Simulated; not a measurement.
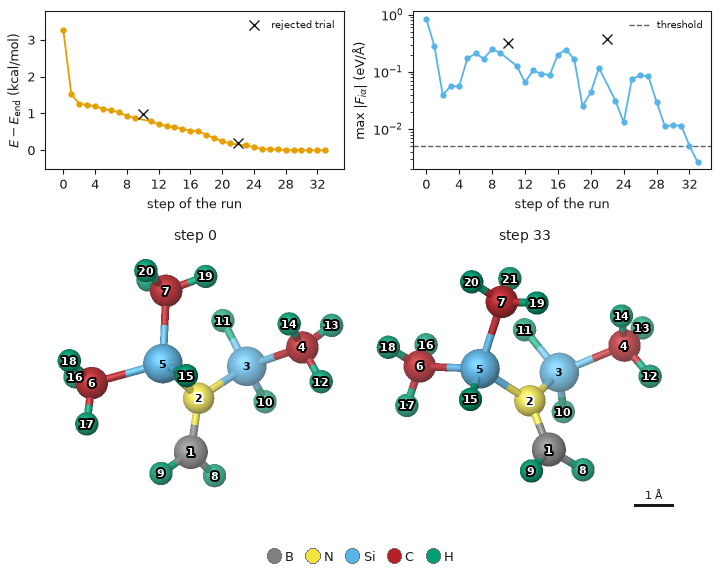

First and last geometry of a relaxation of C$_{3}$H$_{14}$BNSi$_{2}$, with the history of the run. The picture is a ball-and-stick view, seen at a tilt.

The start comes from GFN2-xTB.

Computed with RKS PBE0-D4/def2-TZVP. (force threshold 0.005 eV/Å; at most 150 steps)

### What do the curves and the structures tell?

It converged. The largest moves after the best rigid fit, 1.63 Å, are those of H9 and H19. Largest moves by element: H 1.63 Å, B 1.22 Å, C 1.00 Å, Si 0.45 Å, N 0.44 Å. Among the contacts that change: Si3–C4 1.898 → 1.862 Å, Si5–C6 1.900 → 1.865 Å, B1–H8 1.172 → 1.204 Å, Si3–H11 1.469 → 1.491 Å. Among the angles between lasting bonds that change: B1–N2–Si3 120.7° → 116.8°, C6–Si5–C7 107.4° → 110.7°, B1–N2–Si5 119.1° → 121.9°. Among other motions, groups turn about N2–Si5 by about 70°, N2–Si3 by about 35°. Over 31 accepted moves (33 points after the start) the energy falls by 3.25 kcal/mol. Largest force component: 0.86 eV/Å at the start, 0.0026 eV/Å at the end. The line search rejected the trial steps at points 10, 22 of the run, counted from 0.

```json
{"step": "0", "E − E(0), kcal/mol": "0.00", "largest force component, eV/Å": "0.8577", "note": ""}
{"step": "1", "E − E(0), kcal/mol": "-1.73", "largest force component, eV/Å": "0.2784", "note": ""}
{"step": "2", "E − E(0), kcal/mol": "-1.99", "largest force component, eV/Å": "0.0397", "note": ""}
{"step": "3", "E − E(0), kcal/mol": "-2.02", "largest force component, eV/Å": "0.0565", "note": ""}
{"step": "4", "E − E(0), kcal/mol": "-2.06", "largest force component, eV/Å": "0.0555", "note": ""}
{"step": "5", "E − E(0), kcal/mol": "-2.12", "largest force component, eV/Å": "0.1717", "note": ""}
{"step": "6", "E − E(0), kcal/mol": "-2.17", "largest force component, eV/Å": "0.2096", "note": ""}
{"step": "7", "E − E(0), kcal/mol": "-2.23", "largest force component, eV/Å": "0.1704", "note": ""}
{"step": "8", "E − E(0), kcal/mol": "-2.32", "largest force component, eV/Å": "0.2504", "note": ""}
{"step": "9", "E − E(0), kcal/mol": "-2.37", "largest force component, eV/Å": "0.2154", "note": ""}
{"step": "10", "E − E(0), kcal/mol": "-2.26", "largest force component, eV/Å": "0.3149", "note": "rejected"}
{"step": "11", "E − E(0), kcal/mol": "-2.47", "largest force component, eV/Å": "0.1272", "note": ""}
{"step": "12", "E − E(0), kcal/mol": "-2.54", "largest force component, eV/Å": "0.0658", "note": ""}
{"step": "14", "E − E(0), kcal/mol": "-2.63", "largest force component, eV/Å": "0.0930", "note": ""}
{"step": "15", "E − E(0), kcal/mol": "-2.67", "largest force component, eV/Å": "0.0875", "note": ""}
{"step": "16", "E − E(0), kcal/mol": "-2.72", "largest force component, eV/Å": "0.1994", "note": ""}
{"step": "17", "E − E(0), kcal/mol": "-2.73", "largest force component, eV/Å": "0.2462", "note": ""}
{"step": "18", "E − E(0), kcal/mol": "-2.83", "largest force component, eV/Å": "0.1649", "note": ""}
{"step": "20", "E − E(0), kcal/mol": "-3.00", "largest force component, eV/Å": "0.0439", "note": ""}
{"step": "21", "E − E(0), kcal/mol": "-3.07", "largest force component, eV/Å": "0.1173", "note": ""}
{"step": "22", "E − E(0), kcal/mol": "-3.06", "largest force component, eV/Å": "0.3816", "note": "rejected"}
{"step": "23", "E − E(0), kcal/mol": "-3.12", "largest force component, eV/Å": "0.0315", "note": ""}
{"step": "25", "E − E(0), kcal/mol": "-3.22", "largest force component, eV/Å": "0.0748", "note": ""}
{"step": "26", "E − E(0), kcal/mol": "-3.23", "largest force component, eV/Å": "0.0868", "note": ""}
{"step": "27", "E − E(0), kcal/mol": "-3.23", "largest force component, eV/Å": "0.0839", "note": ""}
{"step": "28", "E − E(0), kcal/mol": "-3.25", "largest force component, eV/Å": "0.0299", "note": ""}
{"step": "29", "E − E(0), kcal/mol": "-3.25", "largest force component, eV/Å": "0.0113", "note": ""}
{"step": "31", "E − E(0), kcal/mol": "-3.25", "largest force component, eV/Å": "0.0115", "note": ""}
{"step": "32", "E − E(0), kcal/mol": "-3.25", "largest force component, eV/Å": "0.0051", "note": ""}
{"step": "33", "E − E(0), kcal/mol": "-3.25", "largest force component, eV/Å": "0.0026", "note": ""}
```

The PBE0-D4/def2-TZVP relaxation behind this (21 atoms in its input) took 52 s of wall time on one NVIDIA H100 GPU, with 4 threads of AMD EPYC 7R13. Launch command: `dft run in.yaml --threads 4 --pin off --events-out ev --progress --plain --max-ram 66560MiB --backend cuda --devices 0, --max-vram 37GiB`. The host and GPU were shared, so the time is rough. The program was a development build.
